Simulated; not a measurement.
**CH2BFIn (SMILES [F][In]1[BH][CH]1) (doublet): density, localisation and related maps**

The calculation's input:

```
crystal:
  periodic: [false, false, false]
  atoms:
    - {symbol: C, position_ang: [0.514072, -0.652523, -0.665536]}
    - {symbol: B, position_ang: [0.248336, -0.916292, 0.648626]}
    - {symbol: F, position_ang: [-2.957972, -0.750806, 0.080326]}
    - {symbol: In, position_ang: [-1.592138, -0.483551, -1.334051]}
    - {symbol: H, position_ang: [-0.101148, -1.137226, 1.759026]}
    - {symbol: H, position_ang: [1.189570, -0.493051, -1.499122]}
basis:
  gaussian:
    orbitals: def2-TZVPD
magnetization:
  spin_polarized: true
  initial_magnetization: 1
hamiltonian:
  xc: pbe0
output: {forces: true, orbitals: {seedname: orbitals}}
```

Command:

```sh
dft run input.yaml --threads 1 --pin off --max-ram 2610MiB --events-out events.jsonl --progress --plain --runs-dir runs
```

Geometry: r2SCAN-D4/def2-SVP; core potentials replace the inner electrons of In.

All numbers below come from isolated molecule in a Gaussian basis; Kohn-Sham density functional theory, functional PBE0.

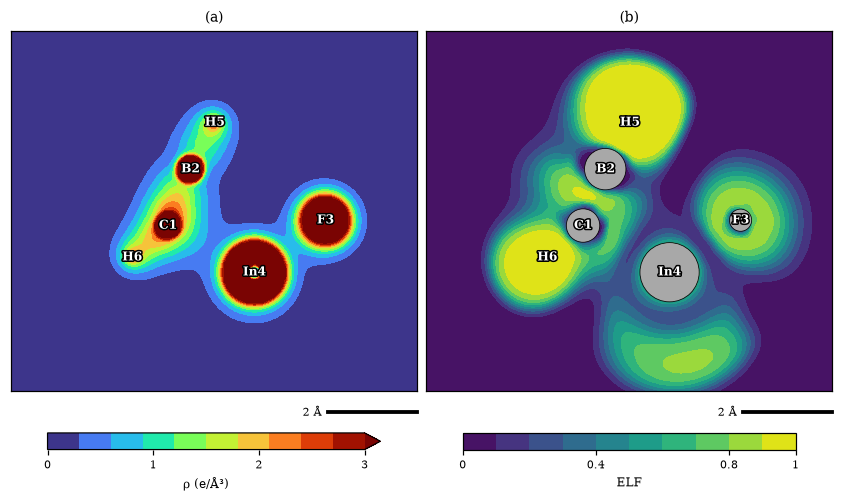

Figure 1. (a) electron density; (b) electron localisation function on the molecular plane. Grey discs cover the atomic cores in the ELF map.

### What do the fields say about this system?

Atoms in the plane: C, B, F, In and H. C–B (1.37 Å): ρ is about 1.9 e/Å³ halfway; the ELF peaks at about 0.90 between the atoms, as expected for localised, covalent bonding. In–F (1.98 Å): the density is about 0.73 e/Å³ at the midpoint; the ELF peaks at about 0.80 in the valence shell of F, 0.5 Å from its nucleus, and drops to about 0.10 between the two atoms. C–In (2.22 Å): the density is about 0.54 e/Å³ at the midpoint; the ELF peaks at about 0.75 in the valence shell of C, 0.6 Å from its nucleus, and is about 0.25 at the midpoint. In–B (2.74 Å): ρ at the midpoint is about 0.31 e/Å³; the ELF peaks at about 0.65 in the valence shell of B, 0.9 Å from its nucleus, and drops to about 0.15 between the two atoms. C–H (1.08 Å): ρ is about 2 e/Å³ halfway; the ELF climbs to about 1 towards the hydrogen, as it does in any bond to H (a covalent bond by its length). The ELF also peaks beside F3, away from the bonds: non-bonding electrons, paired or unpaired.

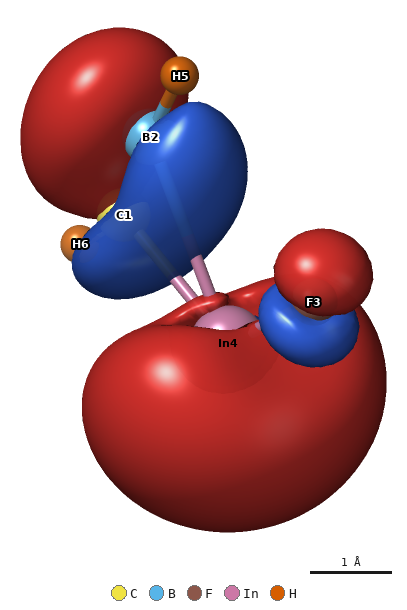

Figure 2. The LUMO (β) at ±0.08 Å⁻³ᐟ² (red and blue are the two phases), seen at an oblique angle.

### What is the character of this orbital?

By Hirshfeld shares it lies mainly on In4 (about 65 %), B2 (about 15 %), C1 (about 15 %) and F3 (about 5 %); it is symmetric in the molecular plane (an in-plane orbital: σ, lone-pair or in-plane π type). Its energy is −3.86 eV.

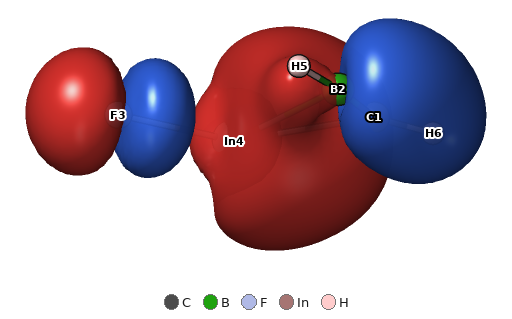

Figure 3. The HOMO−1 (β) at ±0.08 Å⁻³ᐟ² (blue and red are the two phases), seen from one side.

### Where does this orbital lie, and at what energy?

It lies mainly on C1 (about 30 %), In4 (about 30 %), F3 (about 25 %) and B2 (about 10 %); it is symmetric in the molecular plane (an in-plane orbital: σ, lone-pair or in-plane π type). Its energy is −8.86 eV.

The run behind this (6 atoms in its input) took 23 s of wall time on one thread of Intel Xeon at 2.5 GHz (Skylake/Cascade Lake). The host was shared with other jobs. The program was a development build.
